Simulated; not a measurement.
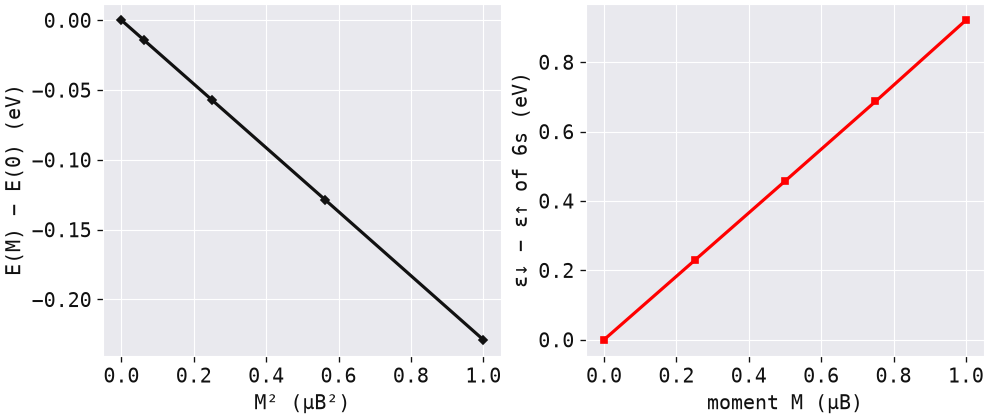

For Tl²⁺ in [Xe] 4f14 5d10 6s1, the spin moment of the 6s shell is fixed at a series of values. Computed with the in-house radial solver: scalar-relativistic Kohn-Sham, PBE, spin-polarised, spherical densities, point nucleus. The plot shows the energy and the exchange splitting.

Question: Describe both curves.

Answer: The energy falls with the moment, to −0.229 eV at M = 1 μB, the largest moment run; with one electron or hole in the shell the exact energy would hardly depend on M, so most of the fall is the functional's fractional-spin error. A fit E = −I M²/4 gives an exchange integral I of about 0.91 eV, and the exchange splitting grows nearly in proportion to M, to 0.921 eV (0.92 eV per μB).

Time and hardware: 5 timed runs behind this took 0.31 s of wall time each, on one thread (processor not recorded).
